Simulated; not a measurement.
# Generalised stacking fault on (110) of a LiCl-LiBr solid solution (56 atoms): a short ab initio trajectory, part 3 of 3

Aim: follow generalised stacking fault on (110) of a LiCl-LiBr solid solution (56 atoms) for a short time with forces from DFT, then look at structure and electrons in the last frame.

Kohn-Sham DFT, PBE, PAW (set soft_2), plane waves.

The cell: 28 Li, 10 Br and 18 Cl. The cell is under 6 Å thick along one periodic direction. The host structure and its lattice constant were typed by rule, without a check against the phase diagram.

So far. Step 3 (Dynamics started at 900 K): Over the second half of 86 fs the temperature averages 703 K, rising from about 589 to 830 K (means over the first and last quarter of that half). From first frame to last Li has the largest mean square displacement, 0.27 Å² at the end; the farthest move is 1.17 Å. The mean temperature of 703 K lies well off the 900 K of the input, so the thermostat hasn't yet brought the run to equilibrium. The run spans 0.09 ps, too short for its means to be equilibrium values.

## (5) Single point at the last frame

The last frame is solved again with fuller output, to read the electronic structure of a thermally displaced geometry.

File input.yaml:

```yaml
crystal:
  lattice:
    - [7.44767, 0.0, 0.0]
    - [0.0, 5.2663, 0.0]
    - [1.2413, 0.0, 26.26686]
  atoms:
    - { symbol: Li, position: [0.86662, 0.0774, 0.99515] }
    - { symbol: Br, position: [0.765, 0.99351, 0.06999] }
    - { symbol: Li, position: [0.99697, 0.03473, 0.14653] }
    - { symbol: Cl, position: [0.67016, 0.00516, 0.22534] }
    [... 46 atom lines left out ...]
    - { symbol: Li, position: [0.67062, 0.53739, 0.63318] }
    - { symbol: Br, position: [0.40754, 0.48234, 0.70013] }
    - { symbol: Li, position: [0.64592, 0.53007, 0.7841] }
    - { symbol: Br, position: [0.3404, 0.49502, 0.83745] }
    - { symbol: Li, position: [0.61995, 0.61445, 0.91505] }
    - { symbol: Br, position: [0.34285, 0.46804, 0.98763] }
kpoints:
  mp_grid: { grid: [2, 3, 1] }
hamiltonian:
  xc: pbe
scf:
  occupations: { method: fermi_dirac, width: 0.025 }
output:
  forces: true
  stress: true
  populations: true
  dos:
    method: { smearing: { sigma: 0.08 } }
    de: 0.1
    projected: { site_lists: { Br: [Br], Cl: [Cl], Li: [Li] } }
  eigenvalues: true
  write_density: true
  write_potential: true
  volumetric_format: npy
```

Started as:

```
> dft run input.yaml --threads 4 --pin off --max-ram 8192MiB --backend cpu --events-out ev --progress --plain --runs-dir out
```

Numbers of over 12 decimals in the logs are rounded to 6 here.

What it wrote:

```text
[...]
Crystal: 56 atoms, lattice volume = 1030.230 Å³
Basis set: ecut = 420 eV, 20191 PW (Γ), exchange–correlation on 100×72×360 points (8 copies of the dense FFT grid, shifted against one another)
Bands: 196, of which v1, the nominal top of the filled ones, is band 140 counted from 1 (139 counted from 0)
Symmetry: 1 space group operations
[...]
k-points: 4 of 6 (time reversal used)
[...]
SCF iter   1: F=—  HF=-53084.637750 eV  |F-HF|=—  |Δ(HF+E_count)|=         —  Δρ=5.91e-4  dr2=3.21e-2  ethr=1.77e-3  ⟨swp⟩=9.0  Hψ=3987  notcnv=0  defer=114
[...]
SCF iter   8: F=-53084.626487 eV  HF=-53084.626487 eV  |F-HF|=3.71e-10  |Δ(HF+E_count)|=   5.47e-9  Δρ=7.12e-7  dr2=6.24e-9  ethr=3.57e-11  ⟨swp⟩=21.8  Hψ=6913  notcnv=0
SCF 1 converged in 8 iterations: F = -53084.626487 eV  dr2 = 6.24e-9
[...]
SCF converged after 8 iterations
Free energy (F): -53084.626487 eV
[...]
Internal energy: -53084.626487 eV  (E = F + TS)
E sigma→0 (E₀):  -53084.626487 eV
Fermi energy:    4.814874 eV
[...]
--- Forces (eV/Å), atoms counted from 1 ---
  atom   1  Li     0.27146790     0.20327448    -1.68884014
  atom   2  Br    -1.04447177    -0.12013832     1.54924195
  atom   3  Li    -0.60125914    -0.08398377    -0.43951295
  atom   4  Cl     0.18103287    -0.29024959    -0.23529604
  atom   5  Li    -0.19952765    -0.05196260    -0.26288928
  atom   6  Cl    -0.15221066    -0.00089502    -0.47634260
  atom   7  Li    -0.38324570     0.37364833    -0.00439507
  atom   8  Cl     0.00392595    -0.20333119     0.02036709
  atom   9  Li    -0.42595240     0.20555682    -0.55037359
  atom  10  Cl    -0.48517608    -0.34470489    -0.57741114
  atom  11  Li     0.83578283    -0.15653819     0.87801672
  atom  12  Cl    -0.01243806    -0.20557509     0.10371377
  atom  13  Li     0.04461791     0.19969849     0.16912538
  atom  14  Cl     0.01533309    -0.15224680    -0.11152318
[...]
atom  55  Li     0.00027352    -0.39580834     0.22284843
  atom  56  Br     0.66532766     0.57131839     0.07165801
  max |Σ_I F_I| component: 4.88e-5 eV/Å
--- Stress (GPa, compression-positive) ---
        2.614148       0.181725      -0.014848
        0.181725       2.128892       0.171194
       -0.014849       0.171194       3.648062
  P = ⅓ Tr σ = 2.7970 GPa (27.970 kbar)
--- Band table (eV) ---
[...]
--- Löwdin populations: 56 sites ---
  site symbol       q [e]
     0     Li      2.3309
     1     Br      7.5697
     2     Li      2.3370
[...]
55     Br      7.5404
  spilling = 0.006651 (of n_electrons = 280.000000)
```

Wall time 45 s (4 threads of Arm Neoverse V2, shared host); peak memory 2.9 GiB.

The run gave:

```yaml
free_energy: -53084.6265 eV
free_energy_per_atom: -947.9398 eV/atom
scf_cycles: 8
pressure: 2.797 GPa
r_m_s_force_component: 0.4603 eV/Å
longest_force: 1.872 eV/Å
fermi_energy: 4.815 eV
spacing_of_highest_filled_and_lowest_empty_level: 4.461 eV
spilling_of_the_projection: 0.006651
```

Length of the force by element:

```
element  coordination  atoms  mean length of the force (eV/Å)  spread   least  most
     Br           all     10                             1.07   0.508   0.514  1.87
     Cl           all     18                            0.581   0.369   0.159  1.48
     Li           all     28                            0.527   0.433  0.0644  1.72
```

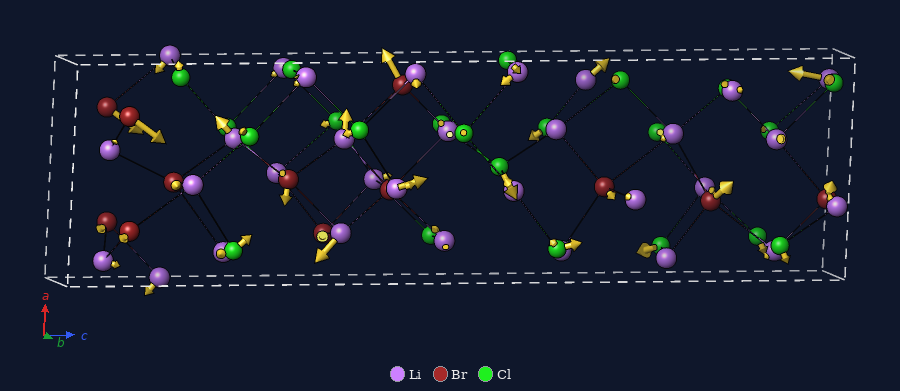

Forces as arrows; the longest in the cell is 1.87 eV/Å. Some periodic images of atoms are drawn too.

Löwdin charges by element (they lack the spilled electrons, 0.033 e an atom on average):

```
element  coordination  atoms  mean charge (e)  spread   least    most
     Br           all     10           -0.546  0.0094  -0.570  -0.538
     Cl           all     18           -0.629  0.0064  -0.643  -0.616
     Li           all     28            0.666  0.0152   0.635   0.705
```

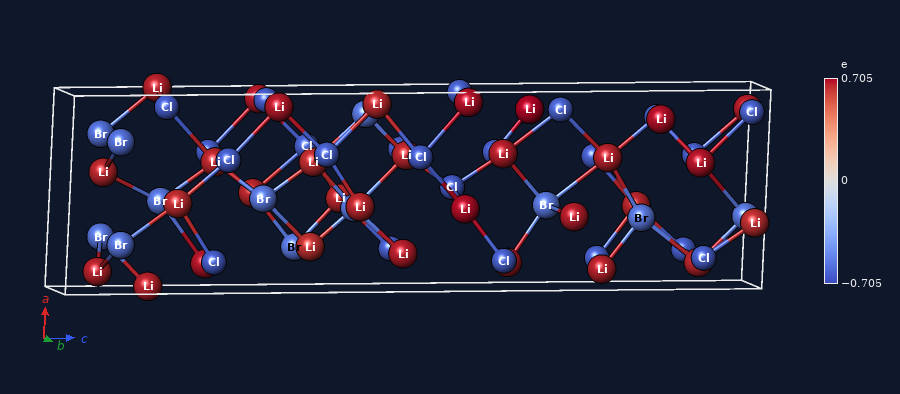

Atoms coloured by Löwdin charge. Some periodic images of atoms are drawn too.

Density of states as counts of states in windows of 1 eV (from the Fermi level), total and the larger projections:

```
from (eV)  to (eV)  total  Cl p  Br p  Li s  Cl s  Br s
      -18      -17    0.1   0.0   0.0   0.0   0.1   0.0
      -17      -16   22.8   0.0   0.0   2.5  16.3   4.0
      -16      -15   32.4   0.0   0.0   2.0  16.5  13.7
      -15      -14    0.7   0.0   0.0   0.0   0.5   0.2
      -14       -7    0.0   0.0   0.0   0.0   0.0   0.0
       -7       -6    5.2   4.1   0.6   0.4   0.0   0.0
       -6       -5   42.2  26.6  12.1   2.7   0.2   0.1
       -5       -4   50.7  35.3  13.0   1.5   0.2   0.2
       -4       -3   53.1  30.2  21.6   0.5   0.1   0.1
       -3       -2   16.8   7.0   9.6   0.1   0.0   0.0
       -2        2    0.0   0.0   0.0   0.0   0.0   0.0
        2        3    1.6   0.1   0.0   0.7   0.1   0.1
        3        4   16.2   0.5   0.3   6.1   0.6   0.4
        4        5   32.9   0.7   0.5  10.5   0.6   0.5
```

The curve was stored every 0.10 eV, coarse against its broadening of 0.08 eV, so these counts are rough.

The stored curve holds about 224 of the 280 electrons; the rest, give or take the few that broadening carries across the Fermi level, lie in deeper levels below its range.

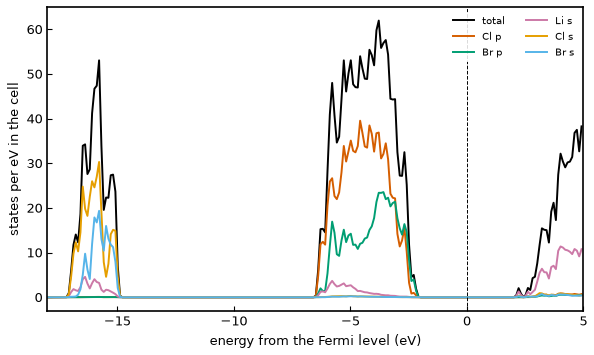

Total and projected density of states, with the broadening of the input.

The levels nearest the highest filled one (over half full), pooled over k-points and spins:

```
level less the highest filled one (eV)  occupation
                                -0.337           2
                                -0.322           2
                                -0.296           2
                                -0.249           2
                               -0.0909           2
                                     0           2
                                  4.46           0
                                  4.86           0
                                  5.06           0
                                  5.21           0
                                  5.31           0
                                  5.32           0
```

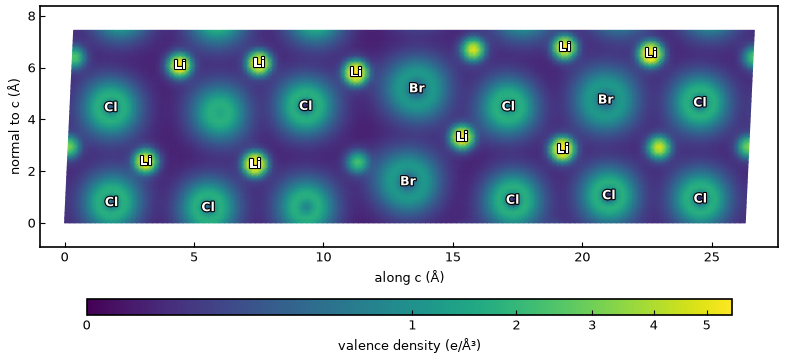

Valence density in the ca plane at fractional y = 0.002, with atoms of Br and Li and Cl within 0.2 Å of it. It is the smooth field of the valence electrons, not physical close to the nuclei. The map starts off the cell's origin, so that atoms lie inside it. The colour scale is stretched toward low values.

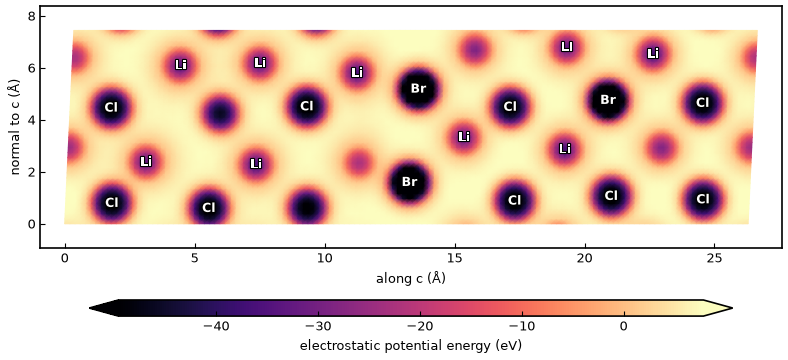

Electrostatic potential energy in the ca plane at fractional y = 0.002, with atoms of Br and Li and Cl within 0.2 Å of it. With pseudopotentials it is smooth inside the atoms' cores, unlike the true potential. The map starts off the cell's origin, so that atoms lie inside it.

Mean Löwdin charges: Br -0.55, Cl -0.63, Li +0.67 e (they miss 0.67 % of the electrons, so they add up to more than the cell's charge).

A closer look about Li11, whose charge lies farthest from its element's mean: 8 atoms, nearest first, numbered in the order of the input, with positions taken from that point.

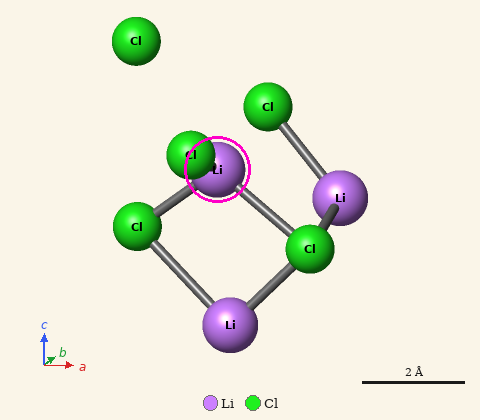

The atoms of the table, within 3.1 Å (arrows a, b, c point along x, y, z); some may hide others; the central atom is ringed.

```
atom      x      y      z  distance (Å)  bonds  Löwdin charge (e)     Fx     Fy  Fz (eV/Å)
Li11   0.00   0.00   0.00          0.00      5               0.71   0.84  -0.16       0.88
Cl10  -1.64  -0.04  -1.23          2.05      5              -0.63  -0.49  -0.34      -0.58
Cl24   2.02  -0.33  -1.43          2.49      5              -0.63   0.28   0.24       0.85
Cl38   0.19  -2.44   0.76          2.56      6              -0.62   0.00  -0.35      -0.12
Cl38   0.19   2.83   0.76          2.93      6              -0.62   0.00  -0.35      -0.12
Cl12  -1.66  -0.05   2.51          3.01      6              -0.62  -0.01  -0.21       0.10
 Li9   0.43  -0.54  -3.01          3.09      6               0.69  -0.43   0.21      -0.55
Li37   1.82   2.38  -0.91          3.13      5               0.67   0.28   0.10      -0.31
```

The column of bonds counts only the pairs Li-Cl within 3.06 Å, Li-Br within 3.12 Å; other neighbours, such as metal atoms beside each other in a compound, aren't counted, and periodic images can show an atom twice.

## (6) Another try, on a changed input

The input is spoilt on purpose; the run shows how that looks.

This step: Kohn-Sham DFT, PBE+U, PAW (set soft_2), plane waves.

input.yaml, the sections that differ from step 5:

```yaml
hamiltonian:
  xc: pbe
  hubbard: { sites: [{ species: Cl, l: f, u_eff: 30.0 }] }
scf:
  occupations: { method: fermi_dirac, width: 0.025 }
  max_iter: 100
output:
  forces: true
# crystal, kpoints: as in step 5
```

What it wrote:

```text
Error: inconsistent input (hamiltonian.hubbard.sites[].l, hamiltonian.hubbard.sites[].shell): the file of Cl doesn't list 4f, and it can't be added: PBE doesn't bind the shell 4f of the free atom, whose level lies at +1.14 eV. Type an atom or ion with it (hamiltonian.pseudopotentials.projection_atoms), take another file or name another shell
```

Elapsed: 0.07 s, on 4 threads; peak memory 0.08 GiB.

The program refused the input before any cycle.

The program's message: “Error: inconsistent input (hamiltonian.hubbard.sites[].l, hamiltonian.hubbard.sites[].shell): the file of Cl doesn't list 4f, and it can't be added: PBE doesn't bind the shell 4f of the free atom, who …”

The fault in the input: a U on a shell that isn't there (hamiltonian.hubbard.sites = [{"species": "Cl", "l": "f", "u_eff": 30.0}]). The fix is to take out hamiltonian.hubbard.sites.

## (7) Changed: scf.mixing.preconditioner = "local_kerker"

Changed here: scf.mixing.preconditioner = "local_kerker".

This step: Kohn-Sham DFT, PBE, PAW (set soft_2), plane waves.

input.yaml, the sections that differ from step 6:

```yaml
hamiltonian:
  xc: pbe
scf:
  occupations: { method: fermi_dirac, width: 0.025 }
  mixing: { preconditioner: local_kerker }
output:
  forces: true
  stress: true
  populations: true
  dos:
    method: { smearing: { sigma: 0.15 } }
    de: 0.1
    projected: { site_lists: { Br: [Br], Cl: [Cl], Li: [Li] } }
  eigenvalues: true
# crystal, kpoints: as in step 6
```

What it wrote:

```text
[...]
Crystal: 56 atoms, lattice volume = 1030.230 Å³
Basis set: ecut = 420 eV, 20191 PW (Γ), exchange–correlation on 100×72×360 points (8 copies of the dense FFT grid, shifted against one another)
Bands: 196, of which v1, the nominal top of the filled ones, is band 140 counted from 1 (139 counted from 0)
Symmetry: 1 space group operations
[...]
k-points: 4 of 6 (time reversal used)
[...]
SCF iter   1: F=—  HF=-53084.637750 eV  |F-HF|=—  |Δ(HF+E_count)|=         —  Δρ=5.91e-4  dr2=3.21e-2  ethr=1.77e-3  ⟨swp⟩=9.0  Hψ=3987  notcnv=0  defer=114
SCF iter   2: F=—  HF=-53084.631438 eV  |F-HF|=—  |Δ(HF+E_count)|=   6.31e-3  Δρ=3.50e-4  dr2=1.31e-2  ethr=1.15e-5  ⟨swp⟩=2.2  Hψ=1332  notcnv=0  defer=189
[...]
SCF iter   6: F=—  HF=-53084.626486 eV  |F-HF|=—  |Δ(HF+E_count)|=   3.58e-4  Δρ=7.24e-6  dr2=6.16e-7  ethr=2.60e-9  ⟨swp⟩=2.0  Hψ=1293  notcnv=0  defer=204
SCF iter   7: F=-53084.626487 eV  HF=-53084.626487 eV  |F-HF|=1.88e-8  |Δ(HF+E_count)|=   3.36e-7  Δρ=2.14e-6  dr2=6.22e-8  ethr=3.57e-11  ⟨swp⟩=17.5  Hψ=4972  notcnv=0
SCF 1 converged in 7 iterations: F = -53084.626487 eV  dr2 = 6.22e-8
[...]
SCF converged after 7 iterations
Free energy (F): -53084.626487 eV
[...]
Internal energy: -53084.626487 eV  (E = F + TS)
E sigma→0 (E₀):  -53084.626487 eV
Fermi energy:    4.814841 eV
[...]
Σ components = -53084.626487   (vs F -53084.626487, Δ=0.00e0)
--- Forces (eV/Å), atoms counted from 1 ---
  atom   1  Li     0.27146288     0.20327119    -1.68884152
  atom   2  Br    -1.04447614    -0.12013793     1.54923796
  atom   3  Li    -0.60125542    -0.08398005    -0.43950764
  atom   4  Cl     0.18103512    -0.29024946    -0.23529817
[...]
atom  56  Br     0.66532985     0.57132727     0.07164508
  max |Σ_I F_I| component: 3.49e-5 eV/Å
--- Stress (GPa, compression-positive) ---
        2.614156       0.181724      -0.014848
        0.181724       2.128904       0.171189
       -0.014849       0.171189       3.648062
  P = ⅓ Tr σ = 2.7970 GPa (27.970 kbar)
--- Band table (eV) ---
[...]
--- Löwdin populations: 56 sites ---
  site symbol       q [e]
     0     Li      2.3309
     1     Br      7.5697
     2     Li      2.3370
[...]
55     Br      7.5404
  spilling = 0.006651 (of n_electrons = 280.000000)
```

Run time: 40 s. Hardware: 4 threads; peak memory 2.9 GiB.

Geometry and reference: those of the single point at the last frame.

Forces differ from those of the single point at the last frame by 0.011 meV/Å r.m.s., 0.0023 % of their size.

## (8) Results

| Property | Result |
| --- | --- |
| mean temperature, second half | 703.5 K |
| temperature swing, second half | 97.03 K |
| mean pressure, second half | 4.441 GPa |
| free energy per atom | -947.9398 eV/atom |
| density | 2.63 g/cm³ |
| pressure | 2.797 GPa |
| r.m.s. force component | 0.4603 eV/Å |
| gap (highest filled to lowest empty level) | 4.461 eV |
| wall time of the 4 DFT runs | 8.8 min |

**Reading.** Over the second half of 86 fs the temperature averages 703 K, rising from about 589 to 830 K (means over the first and last quarter of that half). The mean temperature of 703 K lies well off the 900 K of the input, so the thermostat hasn't yet brought the run to equilibrium. The run spans 0.09 ps, too short for its means to be equilibrium values. Filled and empty levels are parted by 4.46 eV on the run's k-points; the mesh holds the band edges only if they fold onto it, so the gap at this level can be narrower or closed, while semilocal functionals tend to narrow gaps against experiment.

**Limits.** The dynamics ran on a 1×2×1 mesh and the single point on 2×3×1, so their forces and energies differ by that too. The pressure of 2.8 GPa is that of one thermal frame at a volume set beforehand, without the kinetic term.

[Logs are printed without paths, hosts, clocks, repeated set-up lines and the standing remarks that a program may print on its own settings, such as how far it seeks lower states.]

[Hosts, paths, dates, database ids (printed as entryN), source tags and the programs' standing remarks are cut or masked in the printed files.]
